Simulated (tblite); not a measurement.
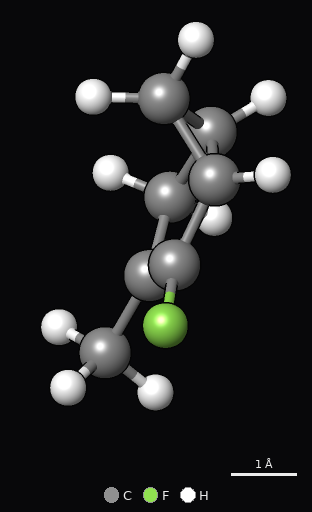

Starting structure of C7H9F. A ball-and-stick model, seen from a free direction.

Method: tblite 0.8.0, GFN2-xTB geometry optimisation, gas phase.

```xyz
17

C     2.3680    0.1109    0.5169
C     0.9225    0.1436    0.0744
C     0.1552    1.1838   -0.1045
F     0.5597    2.4843    0.0651
C    -1.1966    0.7823   -0.5251
C    -2.1140    0.0469    0.3872
C    -1.2422   -0.7217   -0.5704
C     0.1610   -1.1007   -0.1999
H     2.9878    0.0266   -0.3949
H     2.5975    1.0033    1.1259
H     2.4824   -0.7846    1.1564
H    -1.7073    1.3724   -1.3075
H    -1.9789    0.0221    1.4770
H    -3.1887    0.0328    0.0732
H    -1.7086   -1.2073   -1.4284
H     0.6795   -1.6023   -1.0312
H     0.2156   -1.7806    0.6759
```

Question: What does the optimiser find from here?

Answer: The energy falls by 36.6 kJ/mol in 77 geometry steps. The atom that moves furthest after the best rigid fit is H11 (0.50 Å). By element the largest moves are H 0.50 Å, C 0.13 Å, F 0.10 Å. Some distances before and after: C6–H14 1.120 → 1.079 Å, C5–H12 1.105 → 1.079 Å, C2–C8 1.484 → 1.509 Å, C2–C3 1.305 → 1.330 Å. Bond angles that change, for instance: C3–C5–C6 121.7° → 114.0°, C6–C5–H12 114.4° → 120.6°, C7–C6–H14 111.8° → 117.9°. Among other motions, torsion angles change about C1–C2 by about 25°.

The structure at the end:

```xyz
17

C     2.3023    0.1092    0.5902
C     0.9023    0.1307    0.0837
C     0.1163    1.1858   -0.1094
F     0.4651    2.4726    0.0944
C    -1.2448    0.8437   -0.5745
C    -2.0279   -0.0066    0.3927
C    -1.2229   -0.6609   -0.6857
C     0.1714   -1.1319   -0.3040
H     2.9615   -0.3680   -0.1350
H     2.6526    1.1215    0.7752
H     2.3614   -0.4595    1.5182
H    -1.7525    1.5065   -1.2579
H    -1.6759   -0.0720    1.4112
H    -3.1027   -0.0130    0.2945
H    -1.7339   -1.1827   -1.4807
H     0.6712   -1.6180   -1.1459
H     0.1492   -1.8457    0.5229
```

After the run, drawn alike:

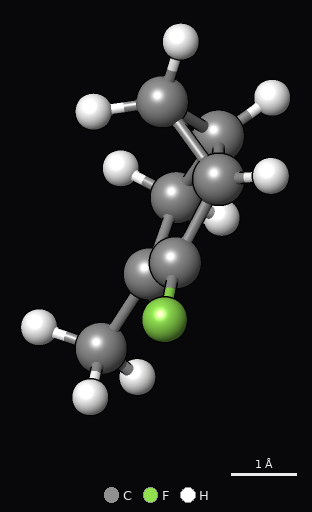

Time and hardware: the GFN2-xTB geometry optimisation behind this (17 atoms in its input) took 0.42 s of wall time on one thread of Arm Neoverse V1, with a peak memory of 0.23 GiB. The host was shared, so the time is rough.
